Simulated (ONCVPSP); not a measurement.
## Pseudopotential generation, with input and output: Bk

Berkelium (Bk, Z = 97), core [Xe] 4f14 5d10, reference valence 5f8 6s2 6p6 (an ion of charge +3), valence charge 19. Level asked for: ONCV potential, PBE, scalar-relativistic, made with ONCVPSP 4.0.1.

### Input
```
# ATOM AND REFERENCE CONFIGURATION
# atsym  z   nc   nv     iexc    psfile
  Bk 97.00   13    3        4      upf
#
#   n    l    f
    1    0    2.00
    2    0    2.00
    2    1    6.00
    3    0    2.00
    3    1    6.00
    3    2   10.00
    4    0    2.00
    4    1    6.00
    4    2   10.00
    4    3   14.00
    5    0    2.00
    5    1    6.00
    5    2   10.00
    5    3    8.00
    6    0    2.00
    6    1    6.00
#
# PSEUDOPOTENTIAL AND OPTIMIZATION
# lmax
    3
#
#   l,   rc,      ep,       ncon, nbas, qcut
    0    1.65    0.00    4    7    7.30
    1    2.00    0.00    4    7    7.50
    2    1.75    0.13    4    9    4.80
    3    1.20    0.00    4    8   15.70
#
# LOCAL POTENTIAL
# lloc, lpopt,  rc(5),   dvloc0
    4    4    0.95    6.00
#
# VANDERBILT-KLEINMAN-BYLANDER PROJECTORs
# l, nproj, debl
    0    1    3.30
    1    2    2.40
    2    3    3.80
    3    1    0.80
#
# MODEL CORE CHARGE
# icmod, fcfact, rcfact
    3    2.00    1.35
#
# LOG DERIVATIVE ANALYSIS
# epsh1, epsh2, depsh
   -5.00    5.00    0.04
#
# OUTPUT GRID
# rlmax, drl
    6.00    0.01
#
# TEST CONFIGURATIONS
# ncnf
    4
# nvcnf
#   n    l    f
    4
    5    3    9.00
    6    0    2.00
    6    1    6.00
    7    0    2.00
#
    4
    5    3    9.00
    6    0    2.00
    6    1    6.00
    7    0    1.00
#
    3
    5    3    9.00
    6    0    2.00
    6    1    6.00
#
    4
    5    3    9.00
    6    0    1.00
    6    1    6.00
    7    0    2.00
#
```

Launched with:
```bash
oncvpsp.x < Bk.dat > Bk.out
```

### Log (extracts)
```
ONCVPSP  (Optimized Norm-Conservinng Vanderbilt PSeudopotential)
scalar-relativistic version 4.0.1

#   n    l    f        energy (Ha)
    1    0    2.00    -4.8656637E+03
    2    0    2.00    -9.2949392E+02
    2    1    6.00    -7.5587485E+02
    3    0    2.00    -2.3940616E+02
    3    1    6.00    -1.9186246E+02
    3    2   10.00    -1.5424548E+02
    4    0    2.00    -6.3641002E+01
    4    1    6.00    -4.8162871E+01
    4    2   10.00    -3.3847216E+01
    4    3   14.00    -1.9096809E+01
    5    0    2.00    -1.5260998E+01
    5    1    6.00    -1.0357094E+01
    5    2   10.00    -5.5377323E+00
    5    3    8.00    -1.1686785E+00
    6    0    2.00    -3.0298317E+00
    6    1    6.00    -1.8578417E+00

Reference configufation results
  iterations    24
  all-electron total energy (Ha)   -3.20758550D+04

Begin loop to  construct optimized pseudo wave functions
and semi-local pseudopoentials for all angular momenta

Calculating optimized projector #   1

 for l=   0

    Fraction of norm inside rc  0.810771
    Optimizing pswf for qcut=   7.30 a_B^-1,  ecut=  26.61 Ha
    Residual kinetic energy error=  4.99D-06 Ha
 ERROR pspot:  first pseudo wave function has node,          program will stop
 ERROR pspot: try changing psp parameters for this l
```

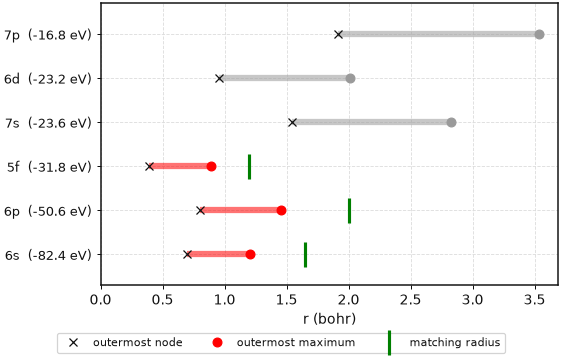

Fig. 1: Outer shells of the all-electron reference atom: each bar runs from the outermost node (or the nucleus) to the outermost maximum of u(r); the tick is the radius chosen for the pseudo-wave. Shells without a tick have no pseudo-wave of their own. Levels, nodes and maxima are from ld1.x, scalar-relativistic.

- Radii against the shells: 6s: 1.65 bohr, outside the maximum; 6p: 2.00 bohr, outside the maximum; 5f: 1.20 bohr, outside the maximum.

### What the run reported

| quantity | value |
| --- | --- |
| outcome | ended with an error |
| hardware | 1 CPU thread, shared host |

### Diagnosis

The generator stopped with the message “ERROR pspot: first pseudo wave function has node, program will stop”. In words: the optimised pseudo-wave of the first projector has a node, so the radial equation cannot be inverted for a potential. It was at work on the s channel when it stopped.

Timing: the ONCVPSP run behind this lasted 0.23 s of wall time on one thread (processor not recorded).
